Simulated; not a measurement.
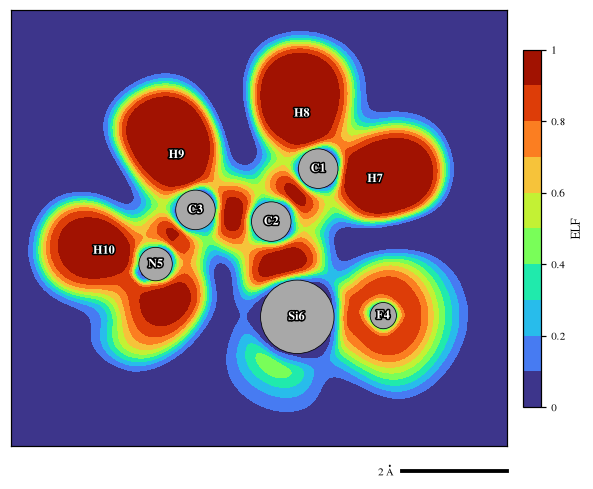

C3H6FNSi (SMILES C=C(C=N)[SiH2]F). Electron localisation function on the plane of atoms H7, C1 and H8. Grey discs cover the atomic cores.

Geometry: r2SCAN-D4/def2-SVP.

Computed with an electronic-structure code, isolated molecule in a Gaussian basis; Kohn-Sham density functional theory, functional PBE0.

The calculation's input:

```
crystal:
  periodic: [false, false, false]
  atoms:
    - {symbol: C, position_ang: [-0.557266, -1.948703, -0.531147]}
    - {symbol: C, position_ang: [-0.583970, -0.633076, -0.240016]}
    - {symbol: C, position_ang: [0.476253, 0.288300, -0.643924]}
    - {symbol: F, position_ang: [-3.020764, -1.043503, 1.046652]}
    - {symbol: N, position_ang: [0.349965, 1.520167, -0.314526]}
    - {symbol: Si, position_ang: [-1.982477, 0.180770, 0.718382]}
    - {symbol: H, position_ang: [-1.366161, -2.615726, -0.215585]}
    - {symbol: H, position_ang: [0.273170, -2.396876, -1.092908]}
    - {symbol: H, position_ang: [1.336827, -0.121014, -1.214326]}
    - {symbol: H, position_ang: [1.139295, 2.087049, -0.640157]}
    - {symbol: H, position_ang: [-2.723578, 1.179621, -0.093532]}
    - {symbol: H, position_ang: [-1.532745, 0.736522, 2.020307]}
basis:
  gaussian:
    orbitals: def2-SVPD
hamiltonian:
  xc: pbe0
output: {forces: true, orbitals: {seedname: orbitals}}
```

Run with:

```sh
dft run input.yaml --threads 2 --pin off --max-ram 4350MiB --events-out events.jsonl --progress --plain --runs-dir runs
```

Q: What does the map show?

A: Atoms in the plane: C, F, N, Si and H. C–N (1.28 Å): the ELF peaks at about 0.90 between the atoms; a covalent bond. C–C (1.35 Å): the ELF peaks at about 0.95 between the atoms: a covalent bond. Si–F (1.64 Å): the ELF peaks at about 0.85 in the valence shell of F, 0.6 Å from its nucleus, and is about 0.50 at the midpoint. C–Si (1.88 Å): the ELF peaks at about 1 between the atoms: a shared electron pair. N–H (1.02 Å): the ELF climbs to about 1 towards the hydrogen, as it does in any bond to H; an ordinary covalent bond to hydrogen. The ELF also peaks beside F4 and N5, away from the bonds: lone-pair regions.

Timing: the run behind this (12 atoms in its input) needed 7.2 s of wall time on 2 threads of Arm Neoverse V2. The host was shared with other jobs. The program was a development build.
